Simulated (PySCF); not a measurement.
# Geometry relaxation of C5H5Cl3HfS

System: C5H5Cl3HfS (Hf(C5H4SH)Cl3), SMILES S[c-]12->[Hf+]345([Cl])([Cl])([Cl])<-[cH]([cH]->3[cH]->41)[cH]->52.
Method: PBE0-D3(BJ)/def2-SVP geometry optimisation, gas phase (PySCF 2.14.0).

It belongs to a series of runs on one base structure; here: ring: Cp to C5H4SH.

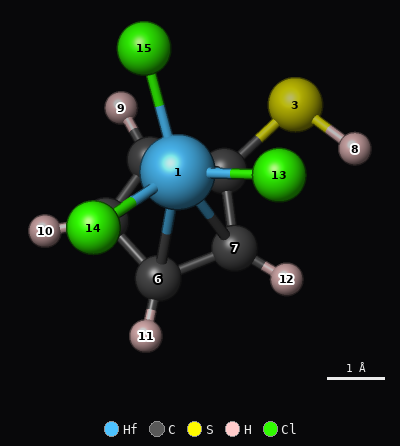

Figure 1. The input geometry (ball-and-stick view, seen at a tilt; atoms are numbered from 1 in the order of the input). Sticks mark near contacts. Bond lengths as drawn: Cl–Hf 2.13 to 2.34 Å, C–C 1.32 to 1.46 Å, C–H 1.06 to 1.18 Å, C–Hf 2.36 to 2.45 Å, C–S 1.76 Å and H–S 1.44 Å.

**Input file**
```
{"job": {"xc": "PBE0", "basis": "def2-SVP", "d3": "d3bj", "grid": 1, "maxiter": 30, "shake": 0.03, "kind": "geom"}, "charge": 0, "multiplicity": 1}
Hf    -0.118460     0.129590    -1.331690
C      0.091370    -0.931320     0.774790
S      0.331070    -2.676100     0.785910
C     -1.076330    -0.306700     0.779690
C     -0.995750     1.075220     0.733860
C      0.392810     1.366480     0.725250
C      1.115630     0.101540     0.738750
H      1.727520    -2.582710     0.465240
H     -2.114990    -0.819610     1.007210
H     -1.771110     1.828240     0.934500
H      0.844470     2.313600     0.856310
H      2.171940    -0.031570     0.855960
Cl     1.558770    -0.639530    -2.394830
Cl    -0.427280     2.149030    -2.481250
Cl    -1.762430    -1.052260    -2.405710
```

The first line tells a small driver script what to run in PySCF; the rest is the geometry in Å.

Launch command:
```bash
OMP_NUM_THREADS=1 python <driver script> task.json out
```

**Log**
```
step   0  E = -2019.06732704  max force = 0.155622
step   1  E = -2019.12098074  max force = 0.028719
step   2  E = -2019.12565141  max force = 0.014058
step   3  E = -2019.12835756  max force = 0.009977
step   4  E = -2019.12894373  max force = 0.004559
step   5  E = -2019.12914165  max force = 0.001946
step   6  E = -2019.12918920  max force = 0.002929
step   7  E = -2019.12902118  max force = 0.004693
step   8  E = -2019.12909198  max force = 0.003363
step   9  E = -2019.12928319  max force = 0.002014
step  10  E = -2019.12943656  max force = 0.002651
step  11  E = -2019.12954595  max force = 0.002545
step  12  E = -2019.12959613  max force = 0.001603
step  13  E = -2019.12964467  max force = 0.001098
step  14  E = -2019.12971820  max force = 0.001730
step  15  E = -2019.12973461  max force = 0.001365
step  16  E = -2019.12976066  max force = 0.000531
step  17  E = -2019.12977924  max force = 0.000326
step  18  E = -2019.12979218  max force = 0.000275
optimisation converged
```

**Trajectory as extended XYZ (Å, eV, eV/Å), 7 of the 19 frames kept, from step=0 to step=18**
```
15
Properties=species:S:1:pos:R:3:forces:R:3 step=0 energy=-54941.62044
Hf   -0.1185    0.1296   -1.3317   -3.5232   2.5697  -0.1995
C     0.0914   -0.9313    0.7748    4.9169  -0.9842   0.7661
S     0.3311   -2.6761    0.7859    1.8517   0.2466  -0.4841
C    -1.0763   -0.3067    0.7797   -8.0024  -0.9403   1.7825
C    -0.9958    1.0752    0.7339    1.3251   1.7365   1.2010
C     0.3928    1.3665    0.7252    0.2481  -2.2784   0.7018
C     1.1156    0.1015    0.7388   -1.9784   0.7887   0.4841
H     1.7275   -2.5827    0.4652   -1.7983  -0.2347   0.4241
H    -2.1150   -0.8196    1.0072    2.1475   0.8036  -0.9620
H    -1.7711    1.8282    0.9345    0.0496  -0.4266  -0.5484
H     0.8445    2.3136    0.8563    0.5340   1.2178  -0.2969
H     2.1719   -0.0316    0.8560    0.6865  -0.1018  -0.2358
Cl    1.5588   -0.6395   -2.3948    4.7049  -2.1065  -2.4176
Cl   -0.4273    2.1490   -2.4813   -0.0012   0.4939   0.0245
Cl   -1.7624   -1.0523   -2.4057   -1.1607  -0.7843  -0.2400
15
Properties=species:S:1:pos:R:3:forces:R:3 step=3 energy=-54943.28116
Hf   -0.1904    0.1248   -1.3815    0.1777   0.0148   0.1242
C     0.1229   -0.9063    0.8589   -0.5130   0.0547  -0.0553
S     0.3586   -2.6457    0.8449    0.0899  -0.0150   0.0432
C    -1.1611   -0.2738    0.8698    0.3340   0.0276   0.0121
C    -0.9425    1.1319    0.7957   -0.0955  -0.2311   0.1067
C     0.4478    1.3624    0.7217   -0.0710   0.0129   0.0063
C     1.1017    0.1076    0.7509    0.3360   0.0218   0.1303
H     1.6501   -2.5951    0.4447   -0.0790  -0.0409   0.0090
H    -2.1245   -0.7817    0.9419    0.0911   0.0518  -0.0363
H    -1.7176    1.8970    0.8157   -0.0050  -0.0015  -0.0886
H     0.9352    2.3352    0.6594   -0.0074  -0.0284  -0.0610
H     2.1775   -0.0598    0.7226    0.0069   0.0271  -0.0470
Cl    1.7391   -0.8924   -2.3094   -0.0392   0.0564  -0.0053
Cl   -0.4172    2.1920   -2.4609    0.0147   0.2085  -0.0759
Cl   -2.0123   -1.0721   -2.2307   -0.2399  -0.1587  -0.0625
15
Properties=species:S:1:pos:R:3:forces:R:3 step=6 energy=-54943.30379
Hf   -0.2524    0.1494   -1.3671   -0.1132   0.0458   0.0074
C     0.1568   -0.9140    0.8542    0.1506  -0.0347  -0.0476
S     0.3662   -2.6583    0.8780    0.0084   0.0078   0.0322
C    -1.1091   -0.2770    0.9174   -0.0868  -0.0357   0.0109
C    -0.8985    1.1207    0.8314   -0.0127   0.0816  -0.0503
C     0.4895    1.3504    0.6977    0.0084  -0.0205  -0.0279
C     1.1483    0.0955    0.7127   -0.0629  -0.0082  -0.0386
H     1.6200   -2.6567    0.3791    0.0139   0.0055  -0.0249
H    -2.0692   -0.7831    0.9994   -0.0104   0.0027   0.0267
H    -1.6772    1.8828    0.8238    0.0076   0.0125   0.0309
H     0.9688    2.3205    0.5707    0.0114  -0.0026   0.0180
H     2.2198   -0.0699    0.6141    0.0077  -0.0125   0.0132
Cl    1.6300   -0.8505   -2.3843   -0.0019  -0.0295   0.0003
Cl   -0.4684    2.2679   -2.3897    0.0241  -0.0391   0.0079
Cl   -2.1575   -1.0538   -2.0934    0.0559   0.0267   0.0417
15
Properties=species:S:1:pos:R:3:forces:R:3 step=9 energy=-54943.30635
Hf   -0.3586    0.1486   -1.3388    0.1035   0.0073  -0.0062
C     0.2126   -0.9075    0.8472   -0.0124  -0.0211   0.0734
S     0.4233   -2.6503    0.9122    0.0106   0.0030  -0.0143
C    -1.0418   -0.2588    1.0040   -0.0302   0.0557  -0.0307
C    -0.8296    1.1378    0.8754    0.0194  -0.0136  -0.0452
C     0.5488    1.3518    0.6345   -0.0225  -0.0047   0.0067
C     1.1953    0.0926    0.6238    0.0148   0.0310  -0.0596
H     1.5733   -2.6782    0.2043   -0.0126  -0.0014  -0.0214
H    -1.9988   -0.7545    1.1588    0.0145  -0.0042   0.0246
H    -1.6005    1.9080    0.8964    0.0007  -0.0062   0.0649
H     1.0269    2.3125    0.4481   -0.0037   0.0091   0.0217
H     2.2546   -0.0853    0.4462    0.0023  -0.0050   0.0056
Cl    1.4449   -0.9077   -2.4478   -0.0087  -0.0168   0.0175
Cl   -0.5605    2.2633   -2.3690   -0.0404  -0.0138  -0.0372
Cl   -2.3225   -1.0485   -1.8513   -0.0353  -0.0191   0.0000
15
Properties=species:S:1:pos:R:3:forces:R:3 step=12 energy=-54943.31487
Hf   -0.3975    0.0884   -1.3224    0.0320  -0.0351   0.0229
C     0.2695   -0.8622    0.8742   -0.0824   0.0522   0.0043
S     0.5076   -2.6018    0.9526    0.0230  -0.0041   0.0221
C    -0.9914   -0.2305    1.0649    0.0638  -0.0316  -0.0037
C    -0.8120    1.1636    0.8876   -0.0143  -0.0101   0.0089
C     0.5489    1.3963    0.5795    0.0170  -0.0012  -0.0119
C     1.2202    0.1493    0.5732    0.0241  -0.0116   0.0641
H     1.5395   -2.6425    0.0810   -0.0027   0.0040  -0.0043
H    -1.9260   -0.7401    1.2923   -0.0064   0.0012  -0.0143
H    -1.5915    1.9213    0.9632    0.0008   0.0060  -0.0287
H     1.0021    2.3642    0.3694   -0.0039   0.0032  -0.0278
H     2.2761   -0.0169    0.3674   -0.0019   0.0150  -0.0191
Cl    1.3970   -0.9952   -2.4263   -0.0215   0.0142  -0.0087
Cl   -0.7303    2.1020   -2.4956   -0.0094  -0.0097   0.0225
Cl   -2.3449   -1.1719   -1.7171   -0.0182   0.0074  -0.0261
15
Properties=species:S:1:pos:R:3:forces:R:3 step=15 energy=-54943.31863
Hf   -0.3912    0.0392   -1.3163   -0.0523  -0.0298  -0.0100
C     0.2818   -0.8336    0.9130    0.0702  -0.0306  -0.0427
S     0.5572   -2.5659    1.0488   -0.0076   0.0056   0.0145
C    -0.9879   -0.2171    1.0731   -0.0398   0.0224   0.0044
C    -0.8283    1.1732    0.8499   -0.0045   0.0094   0.0003
C     0.5317    1.4158    0.5421   -0.0072   0.0075  -0.0008
C     1.2221    0.1806    0.5878   -0.0164   0.0225  -0.0191
H     1.5510   -2.6204    0.1344    0.0041  -0.0005   0.0017
H    -1.9184   -0.7338    1.3015   -0.0009  -0.0005   0.0077
H    -1.6200    1.9213    0.8811   -0.0040  -0.0001  -0.0012
H     0.9676    2.3809    0.2859    0.0010  -0.0032   0.0076
H     2.2797    0.0259    0.3813    0.0012  -0.0103   0.0138
Cl    1.4112   -1.0381   -2.4061    0.0179  -0.0156  -0.0025
Cl   -0.7541    2.0266   -2.5207    0.0172   0.0097   0.0119
Cl   -2.3352   -1.2308   -1.7120    0.0211   0.0134   0.0143
15
Properties=species:S:1:pos:R:3:forces:R:3 step=18 energy=-54943.32020
Hf   -0.3914    0.0213   -1.3207    0.0139  -0.0007  -0.0020
C     0.2849   -0.8232    0.9168   -0.0141   0.0031   0.0060
S     0.5687   -2.5506    1.0876   -0.0003   0.0010  -0.0019
C    -0.9894   -0.2106    1.0703    0.0096  -0.0046  -0.0041
C    -0.8364    1.1779    0.8325    0.0038  -0.0008   0.0030
C     0.5231    1.4240    0.5248   -0.0014   0.0025   0.0007
C     1.2195    0.1932    0.5837    0.0046  -0.0048  -0.0046
H     1.5640   -2.6202    0.1757    0.0014   0.0010   0.0024
H    -1.9171   -0.7290    1.3066    0.0021  -0.0029   0.0000
H    -1.6319    1.9224    0.8538   -0.0014  -0.0026   0.0008
H     0.9560    2.3883    0.2616   -0.0027   0.0023   0.0000
H     2.2790    0.0394    0.3863    0.0006   0.0052  -0.0010
Cl    1.4160   -1.0662   -2.3964   -0.0099   0.0033   0.0039
Cl   -0.7444    2.0069   -2.5315    0.0020   0.0012  -0.0016
Cl   -2.3335   -1.2499   -1.7070   -0.0082  -0.0031  -0.0015
```

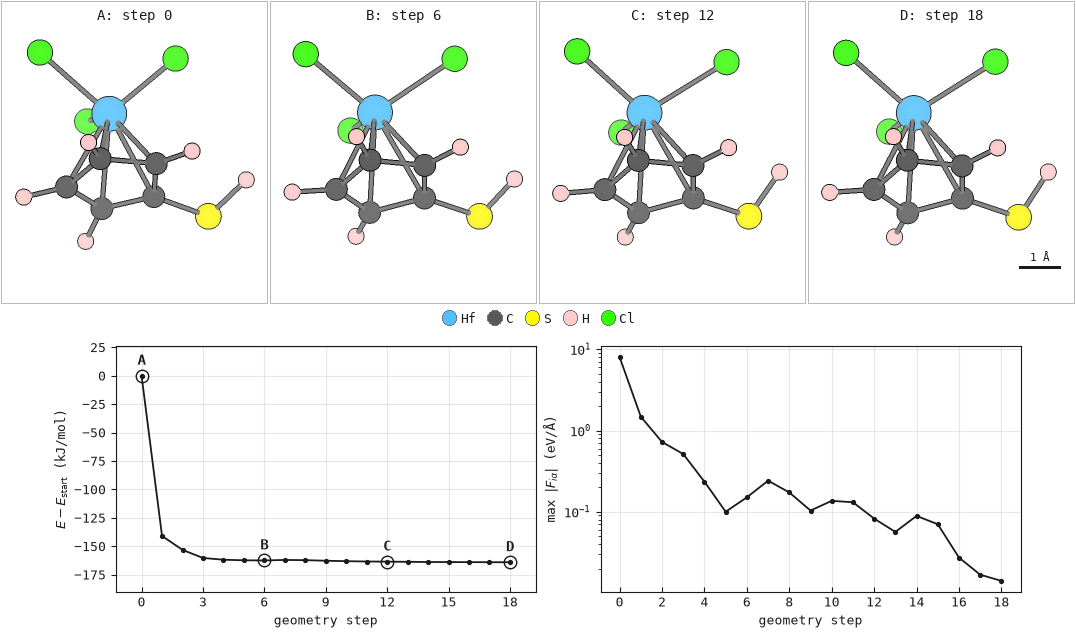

Figure 2. Frames of the relaxation (ball-and-stick view, seen at a tilt) above the curves, on which the letters mark them (steps are counted from 0).

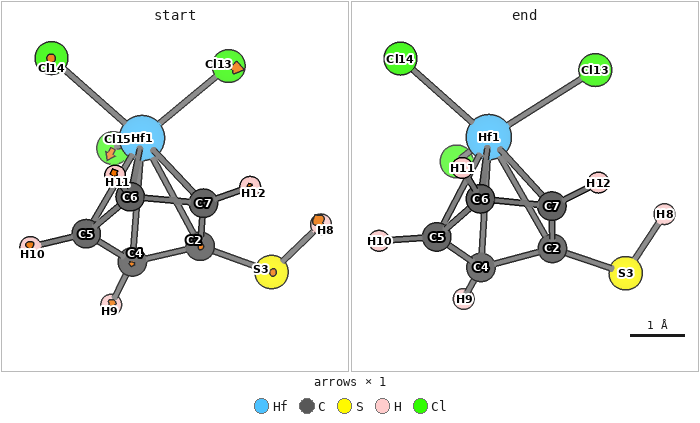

Figure 3. Before (left) and after (right) the relaxation, at one scale (ball-and-stick view, seen at a tilt). The orange arrows give the displacements, at true length. Cl13 moves most after the best rigid fit: 0.36 Å. By element the largest moves are Cl 0.36 Å, H 0.35 Å, S 0.15 Å, C 0.11 Å, Hf 0.06 Å. Among the contacts that change: Hf1–Cl13 2.130 → 2.368 Å, Hf1–C2 2.368 → 2.485 Å, Hf1–C4 2.359 → 2.476 Å, C2–C4 1.324 → 1.422 Å. Among the angles that change: Hf1–C5–H10 132.4° → 117.8°, Hf1–C6–H11 130.1° → 117.7°, Hf1–C4–H9 127.6° → 117.4°. Over 18 geometry steps the energy falls by 164.0 kJ/mol. Largest force component: 8 eV/Å at the start, 0.014 eV/Å at the end. (Atoms are counted from 1 in the order of the input.)

**Results in brief**

| quantity | value |
| --- | --- |
| outcome | converged |
| total energy | −2019.129792 hartree |
| dipole moment | 3.72 D |
| point group | C1 |
| hardware | 1 CPU thread, shared host |
| wall time | 9.6 min |
| peak memory | 1.1 GiB |

Hardware: one thread of Arm Neoverse V2. The machine was shared with other jobs.
